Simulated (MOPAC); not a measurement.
## Geometry relaxation of AlBNH₂Cl (part 1 of 2)

The run: geometry relaxation of AlBNH₂Cl, SMILES [Cl][Al]1[BH][NH]1. Method and program: PM6-DH2, closed shell, dispersion DH2 (MOPAC 23.2.5).

The atoms were displaced at random from an optimised geometry.

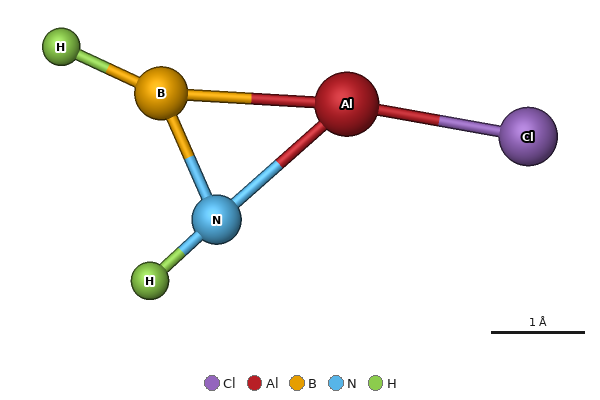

Fig. 1: The input geometry (ball-and-stick view, seen on its broad side). Sticks mark near contacts. Bond lengths as drawn: Al–B 2.02 Å, Al–Cl 2.00 Å, Al–N 1.89 Å, B–H 1.20 Å, B–N 1.50 Å and H–N 1.01 Å.

## Input file (run.mop)
```
PM6-DH2 CYCLES=300 GNORM=0.1 BFGS AUX(PRECISION=6) T=10M THREADS=1
optimise of AlBClH2N

Cl -1.393501 1 -2.755625 1 0.590024 1
Al -0.410669 1 -1.188310 1 -0.170192 1
B 0.476176 1 0.523341 1 -0.760700 1
N -0.125225 1 0.509911 1 0.608890 1
H 1.018665 1 1.296060 1 -1.495994 1
H 0.166497 1 1.338861 1 1.103063 1
```

Command:
```bash
mopac run.mop
```

## The program's output
```
MOPAC v23.2.5
PM6-DH2 CALCULATION RESULTS

 *  PM6-DH2    - CORRECT DISPERSION AND HYDROGEN BOND TERMS USING PM6-DH2
 *  BFGS       - USE THE BFGS GEOMETRY OPTIMIZER
 *  THREADS=1  - MULTI-THREADING NOT USED
 *  CYCLES=    - DO A MAXIMUM OF 300 STEPS
 *  GNORM      - EXIT WHEN GRADIENT NORM DROPS BELOW 0.100
 *  AUX        - OUTPUT AUXILIARY INFORMATION
PM6-DH2 CYCLES=300 GNORM=0.1 BFGS AUX(PRECISION=6) T=10M THREADS=1
 optimise of AlBClH2N

   ATOM   CHEMICAL          X               Y               Z
  NUMBER   SYMBOL      (ANGSTROMS)     (ANGSTROMS)     (ANGSTROMS)

     1      Cl         -1.39350100  *  -2.75562500  *   0.59002400  *
     2      Al         -0.41066900  *  -1.18831000  *  -0.17019200  *
     3       B          0.47617600  *   0.52334100  *  -0.76070000  *
     4       N         -0.12522500  *   0.50991100  *   0.60889000  *
     5       H          1.01866500  *   1.29606000  *  -1.49599400  *
     6       H          0.16649700  *   1.33886100  *   1.10306300  *

          CARTESIAN COORDINATES

    NO.       ATOM           X           Y           Z

     1        Cl         -1.3935     -2.7556      0.5900
     2        Al         -0.4107     -1.1883     -0.1702
     3         B          0.4762      0.5233     -0.7607
     4         N         -0.1252      0.5099      0.6089
     5         H          1.0187      1.2961     -1.4960
     6         H          0.1665      1.3389      1.1031

           Empirical Formula: H2 N Cl Al B  =     6 atoms

      MOLECULAR POINT GROUP   :   C1

      RHF CALCULATION, NO. OF DOUBLY OCCUPIED LEVELS = 10

          Geometry optimization using BFGS

          *********************************************
          *                                           *
          *                 WARNING                   *
          *                                           *
          *********************************************

          Dispersion parameters missing for Aluminum

          *********************************************
          *                                           *
          *              END OF WARNING               *
          *                                           *
          *********************************************

 CYCLE:     1 TIME:   0.008 TIME LEFT: 10.00M  GRAD.:    61.598 HEAT: -10.86779
 CYCLE:     2 TIME:   0.004 TIME LEFT: 10.00M  GRAD.:    59.548 HEAT: -13.31899
 CYCLE:     3 TIME:   0.004 TIME LEFT: 10.00M  GRAD.:    39.658 HEAT: -14.74253
 CYCLE:     4 TIME:   0.004 TIME LEFT: 10.00M  GRAD.:    29.315 HEAT: -15.65499
 CYCLE:     5 TIME:   0.004 TIME LEFT: 10.00M  GRAD.:    12.686 HEAT: -16.35866
 CYCLE:     6 TIME:   0.000 TIME LEFT: 10.00M  GRAD.:     8.028 HEAT: -16.58849
 CYCLE:     7 TIME:   0.008 TIME LEFT: 10.00M  GRAD.:    10.103 HEAT: -16.75119
 CYCLE:     8 TIME:   0.004 TIME LEFT: 10.00M  GRAD.:     7.981 HEAT: -16.90236
 CYCLE:     9 TIME:   0.004 TIME LEFT: 10.00M  GRAD.:     6.077 HEAT: -16.98794
 CYCLE:    10 TIME:   0.004 TIME LEFT: 10.00M  GRAD.:     6.407 HEAT: -17.08426
 CYCLE:    11 TIME:   0.000 TIME LEFT: 10.00M  GRAD.:     6.732 HEAT: -17.19911
 CYCLE:    12 TIME:   0.004 TIME LEFT: 10.00M  GRAD.:     5.590 HEAT: -17.35240
 CYCLE:    13 TIME:   0.004 TIME LEFT: 10.00M  GRAD.:     4.487 HEAT: -17.44259
 CYCLE:    14 TIME:   0.004 TIME LEFT: 10.00M  GRAD.:     3.040 HEAT: -17.46176
 CYCLE:    15 TIME:   0.004 TIME LEFT: 10.00M  GRAD.:     2.254 HEAT: -17.47461
 CYCLE:    16 TIME:   0.004 TIME LEFT: 10.00M  GRAD.:     2.423 HEAT: -17.49320
 CYCLE:    17 TIME:   0.004 TIME LEFT: 10.00M  GRAD.:     2.018 HEAT: -17.51009
 CYCLE:    18 TIME:   0.004 TIME LEFT: 10.00M  GRAD.:     2.164 HEAT: -17.51738
 CYCLE:    19 TIME:   0.004 TIME LEFT: 10.00M  GRAD.:     2.192 HEAT: -17.52136
 CYCLE:    20 TIME:   0.004 TIME LEFT: 10.00M  GRAD.:     2.080 HEAT: -17.52702
 CYCLE:    21 TIME:   0.004 TIME LEFT: 10.00M  GRAD.:     1.783 HEAT: -17.53413
 CYCLE:    22 TIME:   0.004 TIME LEFT: 10.00M  GRAD.:     1.442 HEAT: -17.54040
 CYCLE:    23 TIME:   0.004 TIME LEFT: 10.00M  GRAD.:     1.170 HEAT: -17.54487
 CYCLE:    24 TIME:   0.004 TIME LEFT: 10.00M  GRAD.:     0.529 HEAT: -17.54687
 CYCLE:    25 TIME:   0.004 TIME LEFT: 10.00M  GRAD.:     0.252 HEAT: -17.54790
 CYCLE:    26 TIME:   0.008 TIME LEFT: 10.00M  GRAD.:     0.163 HEAT: -17.54812
 TEST ON GRADIENT SATISFIED
PETERS TEST SATISFIED

 -------------------------------------------------------------------------------
 PM6-DH2 CYCLES=300 GNORM=0.1 BFGS AUX(PRECISION=6) T=10M THREADS=1
 optimise of AlBClH2N

     PETERS TEST WAS SATISFIED IN BFGS OPTIMIZATION
     SCF FIELD WAS ACHIEVED

                              PM6-DH2 CALCULATION

          FINAL HEAT OF FORMATION =        -17.54814 KCAL/MOL =     -73.42142 KJ/MOL

          COSMO AREA              =        118.20 SQUARE ANGSTROMS
          COSMO VOLUME            =        106.96 CUBIC ANGSTROMS

          GRADIENT NORM           =          0.04052          =       0.01654 PER ATOM
          IONIZATION POTENTIAL    =          8.877355 EV
          HOMO LUMO ENERGIES (EV) =         -8.877  0.306
          NO. OF FILLED LEVELS    =         10
          MOLECULAR WEIGHT        =         89.2670         POINT GROUP:  Cs

          MOLECULAR DIMENSIONS (Angstroms)

            Atom       Atom       Distance
            H     5   Cl     1     4.94365
            H     6   Al     2     2.74115
            H     6    B     3     0.00025

          SCF CALCULATIONS        =         40

          WALL-CLOCK TIME         =      0.121 SECONDS
          COMPUTATION TIME        =      0.122 SECONDS

   ATOM   CHEMICAL          X               Y               Z
  NUMBER   SYMBOL      (ANGSTROMS)     (ANGSTROMS)     (ANGSTROMS)

     1      Cl         -1.35632005  *  -2.61579420  *   0.75916692  *
     2      Al         -0.36059941  *  -1.21506460  *  -0.40667807  *
     3       B          0.42385817  *   0.58723244  *  -0.67469462  *
     4       N         -0.10002159  *   0.50653926  *   0.54778572  *
     5       H          0.97270994  *   1.04648820  *  -1.60790399  *
     6       H         -0.23234850  *   1.04349571  *   1.37437610  *

                             CARTESIAN COORDINATES

   1   Cl       -1.356320051    -2.615794196     0.759166924
   2   Al       -0.360599412    -1.215064599    -0.406678066
   3    B        0.423858175     0.587232440    -0.674694624
   4    N       -0.100021589     0.506539262     0.547785724
   5    H        0.972709945     1.046488204    -1.607903986
   6    H       -0.232348501     1.043495708     1.374376099

           Empirical Formula: H2 N Cl Al B  =     6 atoms

      MOLECULAR POINT GROUP   :   Cs

                  EIGENVALUES
 -29.97538 -26.17395 -19.68387 -15.40213 -14.41382 -12.76372 -11.71709 -11.28848
 -11.23848  -8.87736   0.30563   0.82001   1.53805   2.10308   3.22288   3.92197
   5.45285   7.01686  89.96092  90.09445  91.03324  91.03880  91.38020 105.50136
 105.82349 106.62796 106.73514 107.63607

              NET ATOMIC CHARGES AND DIPOLE CONTRIBUTIONS

  ATOM NO.   TYPE          CHARGE      No. of ELECS.   s-Pop       p-Pop       d-Pop
    1         Cl          -0.306863        7.3069     1.98794     5.31544     0.00349
    2         Al           0.463680        2.5363     1.25319     1.24445     0.03867
    3          B          -0.059288        3.0593     1.10017     1.95911
    4          N          -0.498284        5.4983     1.53432     3.96397
    5          H           0.140526        0.8595     0.85947
    6          H           0.260228        0.7398     0.73977
 DIPOLE           X         Y         Z       TOTAL
 POINT-CHG.     1.681     1.780    -2.511     3.507
 HYBRID        -0.662     0.060     1.696     1.822
 SUM            1.019     1.841    -0.815     2.256

          ATOMIC ORBITAL ELECTRON POPULATIONS

     Atom    s        px        py        pz      x^2-y^2     xz        z^2       yz        xy
    1 Cl   1.98794   1.81206   1.71702   1.78636   0.00034   0.00073   0.00027   0.00124   0.00090
    2 Al   1.25319   0.26608   0.42083   0.55754   0.00944   0.00389   0.00560   0.01149   0.00825
    3  B   1.10017   0.58590   0.61329   0.75992
    4  N   1.53432   1.38297   1.41167   1.16933
    5  H   0.85947
    6  H   0.73977

 *                    *
 * JOB ENDED NORMALLY *
 *                    *

 TOTAL JOB TIME:             0.12 SECONDS

 == MOPAC DONE ==
```

## Trajectory as extended XYZ (Å, eV, eV/Å), 26 frames, from step=0 to step=25
```
6
Properties=species:S:1:pos:R:3:forces:R:3 step=0 energy=-0.47127
Cl   -1.4091   -2.7721    0.6076    0.1393   0.1914   0.0069
Al   -0.3892   -1.1660   -0.1986   -0.1474  -0.4535  -0.4546
B     0.4322    0.4964   -0.7148    0.1418   0.1567  -1.0129
N    -0.0633    0.5435    0.5459    0.2981   1.1599   1.6702
H     0.9339    1.2366   -1.4791    0.1870  -0.4536  -0.5192
H     0.0795    1.3238    1.1876   -0.6189  -0.6010   0.3096
6
Properties=species:S:1:pos:R:3:forces:R:3 step=1 energy=-0.57757
Cl   -1.4082   -2.7718    0.6101    0.2172   0.3579  -0.0514
Al   -0.3874   -1.1657   -0.2127   -0.1452  -0.1234  -0.0664
B     0.4240    0.4938   -0.7175    0.9254   1.2515  -1.1783
N    -0.0398    0.5826    0.5571   -0.1845  -0.4632   0.2832
H     1.0021    1.1933   -1.5474   -0.6162  -1.1650   0.5238
H    -0.0077    1.2996    1.2300   -0.1966   0.1421   0.4892
6
Properties=species:S:1:pos:R:3:forces:R:3 step=2 energy=-0.63930
Cl   -1.4063   -2.7702    0.6110    0.2145   0.3787  -0.0465
Al   -0.3872   -1.1659   -0.2207   -0.0177   0.1938   0.0720
B     0.4256    0.4999   -0.7249   -0.0760   0.5911   0.5956
N    -0.0291    0.5995    0.5654   -0.1793  -1.0864  -0.5788
H     0.9389    1.1464   -1.5611    0.0871  -0.3373  -0.3918
H    -0.0612    1.2882    1.2623   -0.0285   0.2600   0.3495
6
Properties=species:S:1:pos:R:3:forces:R:3 step=3 energy=-0.67887
Cl   -1.4005   -2.7642    0.6106    0.1027   0.2301   0.0535
Al   -0.3874   -1.1648   -0.2260    0.1117   0.2321  -0.0903
B     0.4255    0.5153   -0.7230    0.0821   0.4373   0.1120
N    -0.0245    0.5842    0.5635   -0.3653   0.0322   0.4885
H     0.9359    1.0868   -1.6292   -0.0881  -0.3377   0.0597
H    -0.1096    1.2880    1.3106    0.1568  -0.5941  -0.6234
6
Properties=species:S:1:pos:R:3:forces:R:3 step=4 energy=-0.70938
Cl   -1.3967   -2.7595    0.6113    0.0544   0.1524   0.0930
Al   -0.3862   -1.1625   -0.2277    0.1247   0.1419  -0.2109
B     0.4256    0.5268   -0.7179   -0.0128   0.1217   0.0133
N    -0.0328    0.5733    0.5671   -0.1505   0.0387   0.0709
H     0.9261    1.0561   -1.6536   -0.0651  -0.2174   0.1442
H    -0.1028    1.2713    1.2900    0.0493  -0.2374  -0.1105
6
Properties=species:S:1:pos:R:3:forces:R:3 step=5 energy=-0.71935
Cl   -1.3931   -2.7544    0.6148    0.0615   0.1646   0.0859
Al   -0.3834   -1.1600   -0.2355    0.0428  -0.0599  -0.2038
B     0.4229    0.5342   -0.7139   -0.0306  -0.0261   0.0142
N    -0.0374    0.5694    0.5684   -0.1011   0.0178  -0.0622
H     0.9239    1.0209   -1.6646    0.0045  -0.0496   0.0631
H    -0.1085    1.2544    1.2893    0.0228  -0.0468   0.1028
6
Properties=species:S:1:pos:R:3:forces:R:3 step=6 energy=-0.72640
Cl   -1.3856   -2.7434    0.6236    0.0605   0.1590   0.0772
Al   -0.3796   -1.1589   -0.2535   -0.0763  -0.2544  -0.1397
B     0.4186    0.5421   -0.7088    0.0107  -0.0783   0.0776
N    -0.0475    0.5677    0.5686   -0.0503   0.0101  -0.1295
H     0.9401    0.9721   -1.6697    0.0452   0.1259  -0.0111
H    -0.1147    1.2299    1.3064    0.0103   0.0378   0.1256
6
Properties=species:S:1:pos:R:3:forces:R:3 step=7 energy=-0.73296
Cl   -1.3802   -2.7347    0.6321    0.0265   0.0962   0.0934
Al   -0.3798   -1.1628   -0.2670   -0.0771  -0.1634  -0.1185
B     0.4186    0.5421   -0.7058    0.0334  -0.0393   0.1344
N    -0.0573    0.5694    0.5654   -0.0152  -0.0184  -0.0212
H     0.9640    0.9704   -1.6512    0.0547   0.1433  -0.0910
H    -0.1044    1.2202    1.3202   -0.0224  -0.0185   0.0028
```
